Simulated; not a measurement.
# armchair VS2 nanoribbon (N = 7, bare edges): bands by functional and under strain

Aim: is the armchair VS2 nanoribbon (N = 7, bare edges) a metal or a semiconductor?

Program: an electronic-structure code. Level of theory: DFT PBE, plane waves, PAW; relaxation of a wire's period, in the first sound run; inputs show where later runs differ. Results are calculated unless marked as measured.

## Step 1: The structure

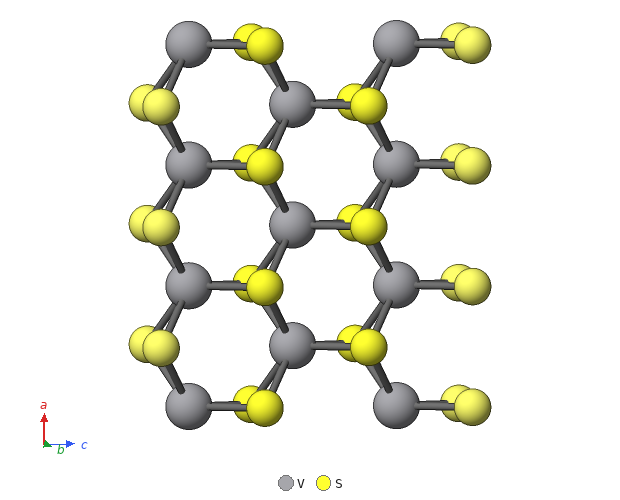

Start, viewed from the side, with the c axis across the page; vanadium grey, sulfur yellow. Some periodic images of atoms are drawn too.

The cell holds 21 atoms: 7 V and 14 S. Its edges and angles: a = 16.510 Å, b = 9.980 Å, c = 5.491 Å, α = 90.0°, β = 90.0°, γ = 90.0°. Vacuum lies along a and b. The structure's axis is c.

## Step 2: Relaxing the period

Band widths follow the bond lengths, so the wire is relaxed first. The atoms and the third cell vector are free; the box across stays fixed as vacuum. Moments are seeded so that a magnetic state can form if it lies lower. A Fermi-Dirac smearing is set since the result may be a metal. The pressure printed is a third of the stress's trace over the whole box, vacuum included; only the stress along the axis is relaxed.

File input.yaml:

```yaml
crystal:
  lattice:
    - [16.51, 0.0, 0.0]
    - [0.0, 9.98, 0.0]
    - [0.0, 0.0, 5.49060106]
  atoms:
    - { symbol: V, position: [0.211992732, 0.5, 0.0], spin: 0.3 }
    - { symbol: V, position: [0.403997577, 0.5, 0.0] }
    - { symbol: V, position: [0.596002423, 0.5, 0.0] }
    - { symbol: V, position: [0.788007268, 0.5, 0.0], spin: 0.3 }
    - { symbol: S, position: [0.211992732, 0.649298597, 0.333333333] }
    - { symbol: S, position: [0.211992732, 0.350701403, 0.333333333] }
    - { symbol: S, position: [0.403997577, 0.649298597, 0.333333333] }
    - { symbol: S, position: [0.403997577, 0.350701403, 0.333333333] }
    - { symbol: S, position: [0.596002423, 0.649298597, 0.333333333] }
    - { symbol: S, position: [0.596002423, 0.350701403, 0.333333333] }
    - { symbol: S, position: [0.788007268, 0.649298597, 0.333333333] }
    - { symbol: S, position: [0.788007268, 0.350701403, 0.333333333] }
    - { symbol: V, position: [0.307995154, 0.5, 0.5] }
    - { symbol: V, position: [0.5, 0.5, 0.5] }
    - { symbol: V, position: [0.692004846, 0.5, 0.5] }
    - { symbol: S, position: [0.307995154, 0.649298597, 0.833333333] }
    - { symbol: S, position: [0.307995154, 0.350701403, 0.833333333] }
    - { symbol: S, position: [0.5, 0.649298597, 0.833333333] }
    - { symbol: S, position: [0.5, 0.350701403, 0.833333333] }
    - { symbol: S, position: [0.692004846, 0.649298597, 0.833333333] }
    - { symbol: S, position: [0.692004846, 0.350701403, 0.833333333] }
magnetization:
  spin_polarized: true
kpoints:
  mp_grid: { grid: [1, 1, 15] }
scf:
  occupations: { method: fermi_dirac, width: 0.05 }
hamiltonian:
  xc: pbe
relax:
  cell: { fix: [a, b, alpha, beta, gamma] }
  max_steps: 60
```

Started as:

```
dft run input.yaml --threads 4 --pin off --max-ram 16384MiB --backend cpu --events-out ev --progress --plain --runs-dir out
```

Numbers of over 12 decimals in the logs are rounded to 6 here.

Output:

```text
Engine: dft, aarch64-unknown-linux-gnu
Pseudopotentials: kind: paw
Pseudopotential: V, paw, valence charge 13, recommended cutoff 420 eV (normal), V.paw
Pseudopotential: S, paw, valence charge 6, recommended cutoff 420 eV (normal), S.paw
Functional definition: PBE
  parameter kappa = 0.804
  parameter beta = 0.066725
  exchange = pbe_x(kappa = kappa, mu = beta*pi^2/3)
  correlation = pbe_c(beta = beta)
Crystal: 21 atoms, lattice volume = 904.685 Å³
Basis set: ecut = 420 eV, 17641 PW (Γ), exchange–correlation on 240×144×80 points (8 copies of the dense FFT grid, shifted against one another)
Bands: 109, of which v1, the nominal top of the filled ones, is band 88 counted from 1 (87 counted from 0)
Symmetry: 4 space group operations
Space group: Pmm2 (ITA 25), of the structure as read, at distance tolerance 9.7e-5 Å
Magnetic group: BNS 25.57 (UNI 155), of the structure as read, at distance tolerance 9.7e-5 Å
k-points: 8 of 15 (time reversal used)
Non-local potential: V, projectors of the file, l = 0: 3, l = 1: 2, l = 2: 3, l = 3: 1
Non-local potential: S, projectors of the file, l = 0: 2, l = 1: 2, l = 2: 2
PAW form: soft (Blöchl's): semilocal exchange-correlation on the pseudo side does not see the compensation charge
PAW one-centre angular grid: V, 590 points (default); XC on 64 Gauss nodes
PAW one-centre angular grid: S, 110 points (default); XC on 64 Gauss nodes
Initial density: superposition of atomic densities (neutral atoms: chi_scale 0, normalization atom)
Starting moments: Σ|m| = 0.6 μB on 2 of 21 sites
Initial wavefunctions: pseudopotential atomic-orbital guess
Functional: x = pbe(κ = 0.804, μ = 0.219515), c = pbe(β = 0.066725)
SCF iter   1: F=—  HF=-33035.232610 eV  |F-HF|=—  |Δ(HF+E_count)|=         —  Δρ=2.08e-2 (↑2.08e-2 ↓1.93e-2)  dr2=4.30e1  dr2_m=1.44e-2  M=0.288 μB ∫|m|=0.612 μB  β_m=0.30  ethr=3.10e-3  ⟨swp⟩=7.0  Hψ=7136  notcnv=0
Mixer restart at iter 1: flushing history
preconditioner: auto → LDOS  [metal: Δε(μ)=0.005 eV  Ē_g=6.694 eV  σ=0.050 eV  W_gap=0.02  n_scr=142 (ndim 8)  ℏωp=13.5 eV  f_vac=0.496  D(μ)=22.95/eV (n_scr^D=142)]
spin=Collinear: LDOS preconditioning applied to the charge; magnetization (m = ρ↑ − ρ↓) channel mixes plain (no charge-response kernel on spin).
SCF iter   2: F=—  HF=-33029.544507 eV  |F-HF|=—  |Δ(HF+E_count)|=    5.69e0  Δρ=1.08e-2 (↑1.08e-2 ↓1.06e-2)  dr2=1.53e1  dr2_m=4.13e-3  M=0.356 μB ∫|m|=0.699 μB  β_m=0.43  ethr=3.10e-3  ⟨swp⟩=3.0  Hψ=3050  notcnv=0  defer=126
SCF iter   3: F=—  HF=-33027.654010 eV  |F-HF|=—  |Δ(HF+E_count)|=    1.89e0  Δρ=3.79e-3 (↑3.73e-3 ↓3.79e-3)  dr2=7.38e-1  dr2_m=7.33e-3  M=0.460 μB ∫|m|=0.908 μB  β_m=0.52  ethr=3.10e-3  ⟨swp⟩=2.9  Hψ=2730  notcnv=0  defer=126
SCF iter   4: F=—  HF=-33027.688035 eV  |F-HF|=—  |Δ(HF+E_count)|=   3.40e-2  Δρ=2.29e-3 (↑2.29e-3 ↓2.18e-3)  dr2=2.39e-1  dr2_m=9.93e-3  M=0.487 μB ∫|m|=1.160 μB  β_m=0.76  ethr=4.21e-4  ⟨swp⟩=3.7  Hψ=2540  notcnv=0  defer=75
SCF iter   5: F=—  HF=-33028.089004 eV  |F-HF|=—  |Δ(HF+E_count)|=         —  Δρ=1.12e-2 (↑1.12e-2 ↓9.84e-3)  dr2=2.74e-1  dr2_m=8.84e-1  M=1.670 μB ∫|m|=3.389 μB  β_m=1.00  ethr=1.37e-4  ⟨swp⟩=2.2  Hψ=2409  notcnv=0  defer=75  κ⁻¹=9.0e-4(r=3)
SCF iter   6: F=—  HF=-33027.981949 eV  |F-HF|=—  |Δ(HF+E_count)|=         —  Δρ=6.84e-3 (↑6.84e-3 ↓3.05e-3)  dr2=3.81e-1  dr2_m=1.85e-1  M=0.695 μB ∫|m|=5.377 μB  β_m=0.76  ethr=2.86e-5  ⟨swp⟩=3.0  Hψ=3648  notcnv=0  defer=75
SCF iter   7: F=—  HF=-33028.007252 eV  |F-HF|=—  |Δ(HF+E_count)|=   2.53e-2  Δρ=2.76e-3 (↑2.76e-3 ↓2.42e-3)  dr2=3.18e-2  dr2_m=5.04e-2  M=0.160 μB ∫|m|=6.117 μB  β_m=0.88  ethr=2.86e-5  ⟨swp⟩=2.6  Hψ=3776  notcnv=0  defer=75
SCF iter   8: F=—  HF=-33028.111156 eV  |F-HF|=—  |Δ(HF+E_count)|=         —  Δρ=4.89e-3 (↑4.60e-3 ↓4.89e-3)  dr2=3.74e-2  dr2_m=1.81e-1  M=-1.002 μB ∫|m|=7.522 μB  β_m=0.88  ethr=1.82e-5  ⟨swp⟩=2.0  Hψ=3144  notcnv=0  defer=100
SCF iter   9: F=—  HF=-33028.121298 eV  |F-HF|=—  |Δ(HF+E_count)|=   1.01e-2  Δρ=2.70e-3 (↑2.35e-3 ↓2.70e-3)  dr2=1.28e-2  dr2_m=5.03e-2  M=-1.469 μB ∫|m|=8.259 μB  β_m=0.94  ethr=1.82e-5  ⟨swp⟩=2.1  Hψ=3193  notcnv=0  defer=105
SCF iter  10: F=—  HF=-33028.132691 eV  |F-HF|=—  |Δ(HF+E_count)|=   1.14e-2  Δρ=9.56e-4 (↑9.56e-4 ↓6.97e-4)  dr2=1.89e-2  dr2_m=3.43e-3  M=-1.876 μB ∫|m|=8.834 μB  β_m=0.86  ethr=7.33e-6  ⟨swp⟩=2.5  Hψ=3501  notcnv=0  defer=105
SCF iter  11: F=—  HF=-33028.130227 eV  |F-HF|=—  |Δ(HF+E_count)|=   2.46e-3  Δρ=4.78e-4 (↑4.78e-4 ↓3.93e-4)  dr2=3.73e-3  dr2_m=1.11e-3  M=-1.896 μB ∫|m|=8.842 μB  β_m=0.89  ethr=7.33e-6  ⟨swp⟩=2.4  Hψ=3181  notcnv=0  defer=77
SCF iter  12: F=—  HF=-33028.130286 eV  |F-HF|=—  |Δ(HF+E_count)|=   5.95e-5  Δρ=3.63e-4 (↑3.63e-4 ↓2.54e-4)  dr2=2.01e-3  dr2_m=6.80e-4  M=-1.928 μB ∫|m|=8.827 μB  β_m=0.95  ethr=2.13e-6  ⟨swp⟩=2.0  Hψ=2886  notcnv=0  defer=78
SCF iter  13: F=—  HF=-33028.130525 eV  |F-HF|=—  |Δ(HF+E_count)|=   2.39e-4  Δρ=1.46e-4 (↑1.46e-4 ↓1.46e-4)  dr2=9.61e-4  dr2_m=7.29e-5  M=-1.985 μB ∫|m|=8.890 μB  β_m=0.84  ethr=1.15e-6  ⟨swp⟩=2.0  Hψ=2869  notcnv=0  defer=79
SCF iter  14: F=—  HF=-33028.130485 eV  |F-HF|=—  |Δ(HF+E_count)|=   4.05e-5  Δρ=1.56e-4 (↑8.77e-5 ↓1.56e-4)  dr2=2.07e-4  dr2_m=9.18e-5  M=-2.002 μB ∫|m|=8.904 μB  β_m=0.74  ethr=5.49e-7  ⟨swp⟩=2.0  Hψ=2684  notcnv=0  defer=78
SCF iter  15: F=—  HF=-33028.130475 eV  |F-HF|=—  |Δ(HF+E_count)|=   1.01e-5  Δρ=4.54e-5 (↑4.54e-5 ↓3.06e-5)  dr2=2.16e-5  dr2_m=8.41e-6  M=-1.998 μB ∫|m|=8.898 μB  β_m=0.85  ethr=1.18e-7  ⟨swp⟩=2.5  Hψ=3313  notcnv=0  defer=78
SCF iter  16: F=—  HF=-33028.130500 eV  |F-HF|=—  |Δ(HF+E_count)|=   2.53e-5  Δρ=2.89e-5 (↑2.89e-5 ↓2.00e-5)  dr2=3.35e-6  dr2_m=4.15e-6  M=-1.998 μB ∫|m|=8.894 μB  β_m=0.87  ethr=1.24e-8  ⟨swp⟩=2.1  Hψ=3109  notcnv=0  defer=78
SCF iter  17: F=—  HF=-33028.130502 eV  |F-HF|=—  |Δ(HF+E_count)|=   2.05e-6  Δρ=1.04e-5 (↑1.04e-5 ↓5.05e-6)  dr2=1.15e-6  dr2_m=2.91e-7  M=-2.002 μB ∫|m|=8.899 μB  β_m=0.94  ethr=1.91e-9  ⟨swp⟩=3.0  Hψ=3304  notcnv=0  defer=78
SCF iter  18: F=—  HF=-33028.130503 eV  |F-HF|=—  |Δ(HF+E_count)|=   6.38e-7  Δρ=5.72e-6 (↑5.72e-6 ↓3.12e-6)  dr2=5.24e-7  dr2_m=7.12e-8  M=-2.002 μB ∫|m|=8.899 μB  β_m=0.85  ethr=6.57e-10  ⟨swp⟩=2.2  Hψ=3132  notcnv=0  defer=78
SCF iter  19: F=—  HF=-33028.130503 eV  |F-HF|=—  |Δ(HF+E_count)|=   1.46e-7  Δρ=2.11e-6 (↑2.11e-6 ↓1.43e-6)  dr2=4.91e-8  dr2_m=1.50e-8  M=-2.003 μB ∫|m|=8.900 μB  β_m=0.90  ethr=3.00e-10  ⟨swp⟩=2.0  Hψ=3064  notcnv=0  defer=78
[...]
eigensolver tolerance schedule: the retry pair's looser diagonalisation over-reported the residual by 31497.72 of it (diagonalisation noise at an unbounded share of the residual, at the tolerance the schedule requests for it); recorded, not acted on — ethr = c·dr2/N_el stays at c = 1.0e-1
preconditioner: auto → LDOS  [metal: Δε(μ)=0.036 eV  Ē_g=6.460 eV  σ=0.050 eV  W_gap=0.18  n_scr=104 (ndim 8)  ℏωp=13.5 eV  f_vac=0.527  D(μ)=8.32/eV (n_scr^D=24)]
spin=Collinear: LDOS preconditioning applied to the charge; magnetization (m = ρ↑ − ρ↓) channel mixes plain (no charge-response kernel on spin).
SCF iter   2: F=—  HF=-33029.054334 eV  |F-HF|=—  |Δ(HF+E_count)|=   2.55e-5  Δρ=2.25e-6 (↑2.14e-6 ↓2.25e-6)  dr2=1.86e-7  dr2_m=1.53e-9  M=-2.058 μB ∫|m|=3.539 μB  β_m=0.47  ethr=6.84e-11  ⟨swp⟩=4.0  Hψ=5526  notcnv=0
SCF iter   3: F=—  HF=-33029.054334 eV  |F-HF|=—  |Δ(HF+E_count)|=   1.06e-8  Δρ=1.12e-6 (↑1.12e-6 ↓1.06e-6)  dr2=2.13e-8  dr2_m=1.14e-9  M=-2.058 μB ∫|m|=3.539 μB  β_m=0.63  ethr=6.84e-11  ⟨swp⟩=2.0  Hψ=2379  notcnv=0
SCF iter   4: F=—  HF=-33029.054334 eV  |F-HF|=—  |Δ(HF+E_count)|=   1.13e-8  Δρ=5.76e-7 (↑3.67e-7 ↓5.76e-7)  dr2=6.83e-9  dr2_m=6.87e-10  M=-2.058 μB ∫|m|=3.539 μB  β_m=0.63  ethr=1.22e-11  ⟨swp⟩=2.4  Hψ=2707  notcnv=0
SCF iter   5: F=—  HF=-33029.054334 eV  |F-HF|=—  |Δ(HF+E_count)|=  3.93e-10  Δρ=2.94e-7 (↑2.32e-7 ↓2.94e-7)  dr2=2.06e-10  dr2_m=5.20e-10  M=-2.058 μB ∫|m|=3.539 μB  β_m=0.81  ethr=3.90e-12  ⟨swp⟩=2.0  Hψ=2145  notcnv=0
SCF iter   6: F=—  HF=-33029.054334 eV  |F-HF|=—  |Δ(HF+E_count)|=  4.44e-10  Δρ=2.30e-7 (↑2.30e-7 ↓2.19e-7)  dr2=1.65e-10  dr2_m=3.91e-10  M=-2.058 μB ∫|m|=3.539 μB  β_m=0.91  ethr=1.00e-12  ⟨swp⟩=2.3  Hψ=2395  notcnv=0
SCF iter   7: F=-33029.054334 eV  HF=-33029.054334 eV  |F-HF|=7.28e-12  |Δ(HF+E_count)|=  5.02e-10  Δρ=1.68e-7 (↑1.54e-7 ↓1.68e-7)  dr2=9.06e-11  dr2_m=2.01e-10  M=-2.058 μB ∫|m|=3.539 μB  ethr=1.00e-12  ⟨swp⟩=3.0  Hψ=5918  notcnv=0
SCF 10 converged in 7 iterations: F = -33029.054334 eV  dr2 = 9.06e-11
  greatest PAW one-centre occupation: 1.000 electrons in one spin orbital (limit 2), on the V atom at site 12 (counted from 0), in its partial waves of l = 0
relax step  10: F+E_penalty+E_count = -33029.05433449 eV  Δ(F+E_penalty+E_count) = +4.585e-4 eV  max|allowed force component| = 9.602e-3 eV/Å  Δτ_max = 0.0000 Å  P = +0.027 GPa  Ω = 897.401 Å³  fix = [a, b, alpha, beta, gamma]  reactions: a +0.006, b +0.069 GPa  stress off target by 4.83e-3 GPa on what of the cell is left free  SCF on the basis re-selected at this cell (its energy is not comparable with the rows above)  (7 SCF iters)
basis re-selected at this cell: Δ(F+E_penalty+E_count) = +4.585e-4 eV, ΔP = +0.001 GPa vs the last step (what re-selecting the basis moved, of the pressure what is left beyond the Pulay correction that the steps carried, after the strain that the cell walked since its last selection, with what the two solves' SCF thresholds leave and, on support functions, any second-order correction that the steps lacked; it is no m [...]
SCF converged after 7 iterations
Magnetization: -2.0581 μB (86.4710 up, 88.5290 down)
Absolute magnetization: 3.5374 μB (∫|ρ↑−ρ↓|, with the PAW one-centre terms)
Spin contamination: 0.3691 ħ² per cell (⟨S²⟩ above its minimum at these occupations)
Per-site moments (μB) at R_I (Å): [(0.169522, 0.916206), (-0.145209, 0.961675), (-0.145209, 0.961675), (0.169522, 0.916206), (-0.309745, 0.937911), (-0.309745, 0.937911), (-0.006206, 0.956663), (-0.006206, 0.956663), (-0.006206, 0.956663), (-0.006206, 0.956663), (-0.309745, 0.937911), (-0.309745, 0.937911), (0.089378, 0.956663), (-0.153882, 0.966110), (0.089378, 0.956663), (-0.015448, 0.916206), (-0.015448, 0.916206), (0.00399843, 0.966110), (0.00399843, 0.966110), (-0.015448, 0.916206), (-0.015448, 0.916206)]
Free energy (F): -33029.054334 eV
Harris-Foulkes:  -33029.054334 eV  (|F-HF|=7.28e-12)
Internal energy: -33028.982156 eV  (E = F + TS)
E sigma→0 (E₀):  -33029.018245 eV
Entropy (-TS):   -0.072178 eV (-3.437 meV/atom)
Fermi energy:    0.469843 eV
--- Per-component energies (eV) ---
  E_band       = -3032.723675
  E_kinetic    = 3844.419976
  E_local      = -51087.439463  (includes V_loc(G=0)·N_el)
  E_nonlocal   = 73.336446
  E_hartree    = 23979.669175
  E_xc         = -2269.114586
  E_vxc        = -2376.420839  (∫ρ·V_xc dr)
  E_paw        = -16188.451132  (= ΣΔE_a)
  E_vpaw       = -1445.959124  (= ΣTr[D̂ρ^β])
  E_aug_tail   = 0.001877  (compensation charges beyond the density's cutoff)
  E_ewald      = 8618.595551
  E_smearing   = -0.072178  (= −TS)
  E_closure    = -0.000000  (closes the sum)
  Σ components = -33029.054334   (vs F -33029.054334, Δ=0.00e0)
--- Forces (eV/Å), atoms counted from 1 ---
  atom   1  V      0.00307653     0.00000000    -0.00960237
  atom   2  V      0.00031606     0.00000000     0.00225747
  atom   3  V     -0.00031606     0.00000000     0.00225747
  atom   4  V     -0.00307653     0.00000000    -0.00960237
  atom   5  S     -0.00158008     0.00237242    -0.00091737
  atom   6  S     -0.00158008    -0.00237242    -0.00091737
  atom   7  S      0.00003328     0.00094023     0.00147506
  atom   8  S      0.00003328    -0.00094023     0.00147506
  atom   9  S     -0.00003328     0.00094023     0.00147506
  atom  10  S     -0.00003328    -0.00094023     0.00147506
  atom  11  S      0.00158008     0.00237242    -0.00091737
  atom  12  S      0.00158008    -0.00237242    -0.00091737
  atom  13  V     -0.00293542     0.00000000     0.00618939
  atom  14  V      0.00000000     0.00000000    -0.00373590
  atom  15  V      0.00293542     0.00000000     0.00618939
  atom  16  S     -0.00021224    -0.00136714     0.00206141
  atom  17  S     -0.00021224     0.00136714     0.00206141
  atom  18  S      0.00000000     0.00005804    -0.00221513
  atom  19  S      0.00000000    -0.00005804    -0.00221513
  atom  20  S      0.00021224    -0.00136714     0.00206141
  atom  21  S      0.00021224     0.00136714     0.00206141
  max |Σ_I F_I| component: 7.99e-7 eV/Å
--- Stress (GPa, compression-positive) ---
        0.006384       0.000000       0.000000
        0.000000       0.068877       0.000000
        0.000000       0.000000       0.004826
  P = ⅓ Tr σ = 0.0267 GPa (0.267 kbar)
--- Relaxed structure (9 steps of the walk, 9 accepted, 1 SCFs on fresh bases) ---
  F+E_penalty+E_count = -33029.05433449 eV   max|allowed force component| = 9.602e-3 eV/Å   (the final SCF, on the basis selected at the relaxed cell)
  cell:  # Å, volume = 897.4005 Å³
    - [16.51, 0.0, 0.0]
    - [0.0, 9.98, 0.0]
    - [0.0, 0.0, 5.446389]
  atoms:
    - { symbol: V, position: [0.239156, 0.500000, 0.00850933] }
    - { symbol: V, position: [0.402093, 0.500000, 0.00902625] }
    - { symbol: V, position: [0.597907, 0.500000, 0.00902625] }
    - { symbol: V, position: [0.760844, 0.500000, 0.00850933] }
    - { symbol: S, position: [0.205037, 0.635660, 0.327558] }
    - { symbol: S, position: [0.205037, 0.364340, 0.327558] }
    - { symbol: S, position: [0.404573, 0.649378, 0.338037] }
    - { symbol: S, position: [0.404573, 0.350622, 0.338037] }
    - { symbol: S, position: [0.595427, 0.649378, 0.338037] }
    - { symbol: S, position: [0.595427, 0.350622, 0.338037] }
    - { symbol: S, position: [0.794963, 0.635660, 0.327558] }
    - { symbol: S, position: [0.794963, 0.364340, 0.327558] }
    - { symbol: V, position: [0.309127, 0.500000, 0.488663] }
    - { symbol: V, position: [0.500000, 0.500000, 0.513411] }
    - { symbol: V, position: [0.690873, 0.500000, 0.488663] }
    - { symbol: S, position: [0.309433, 0.659941, 0.821337] }
    - { symbol: S, position: [0.309433, 0.340059, 0.821337] }
    - { symbol: S, position: [0.500000, 0.648384, 0.846565] }
    - { symbol: S, position: [0.500000, 0.351616, 0.846565] }
    - { symbol: S, position: [0.690567, 0.659941, 0.821337] }
    - { symbol: S, position: [0.690567, 0.340059, 0.821337] }
```

Wall time 15 min (4 threads of Arm Neoverse V1, shared host); peak memory 2.7 GiB; 59 min of CPU time.

Step by step:

```csv
step,energy less that of the first step (eV),largest force component (eV/Å),pressure (GPa),volume (Å³)
1,0.0000,1.5144,-0.87,904.69
2,-0.6337,0.7704,-0.36,898.03
3,-0.8370,0.3732,0.15,902.96
4,-0.8951,0.2725,0.04,896.33
5,-0.9167,0.1277,-0.02,896.74
6,-0.9231,0.0707,0.05,897.03
7,-0.9242,0.0103,0.01,897.34
8,-0.9243,0.0106,0.02,897.71
9,-0.9243,0.0096,0.03,897.40
10*,-0.9238,0.0096,0.03,897.40
```

Relaxation steps marked * repeat the geometry before them on a plane-wave basis chosen anew for their cell, so energy and pressure can jump there.

Forces are held to the 4 operations that the run works with; a distortion that breaks them can't arise in this run.

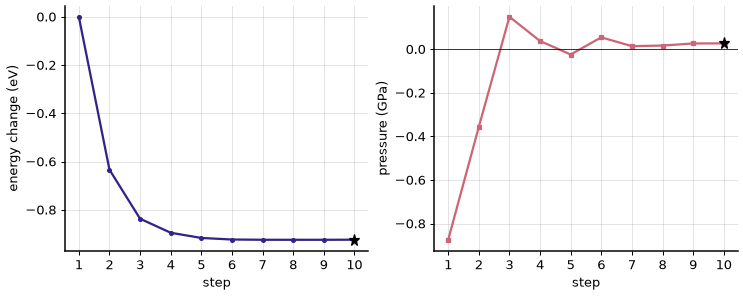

Energy and pressure along the relaxation. Stars mark steps on a basis chosen anew.

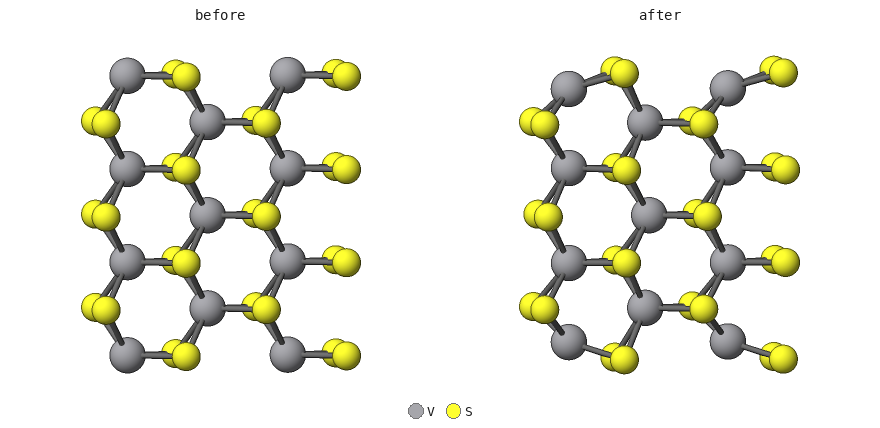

Before and after, at one scale.

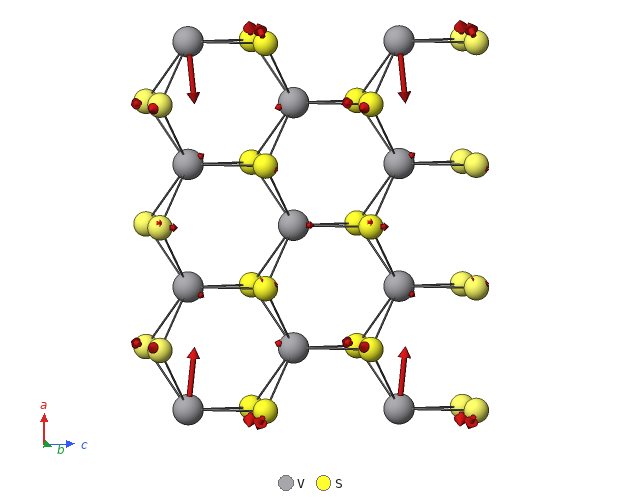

Displacements in the relaxation, exaggerated, measured against the changing cell; the longest in the cell stands for 0.45 Å. Some periodic images of atoms are drawn too.

| cell as run | before | after | change |
| --- | --- | --- | --- |
| c (Å) | 5.491 | 5.446 | -0.8 % |

The atoms that moved most (Å, along periodic axes as changes of fractional coordinates times the final cell, across vacuum about the mean position):

```
atom      dx      dy      dz  length
  V4  -0.448   0.000   0.046   0.451
  V1   0.448   0.000   0.046   0.451
 S12   0.115   0.136  -0.031   0.181
  S6  -0.115   0.136  -0.031   0.181
 S11   0.115  -0.136  -0.031   0.181
  S5  -0.115  -0.136  -0.031   0.181
 S16   0.024   0.106  -0.065   0.127
 S20  -0.024   0.106  -0.065   0.127
```

This step gave:

```yaml
energy_at_zero_smearing: -33029.0182 eV
total_moment: -2.058 μB
absolute_moment: 3.537 μB
cell_length_along_the_wire: 5.446 Å
```

[end of part 1 of 4]

[Logs are printed without paths, hosts, clocks, repeated set-up lines and the standing remarks that a program may print on its own settings, such as how far it seeks lower states.]

[Hosts, paths, dates, database ids (printed as entryN), source tags and the programs' standing remarks are cut or masked in the printed files.]
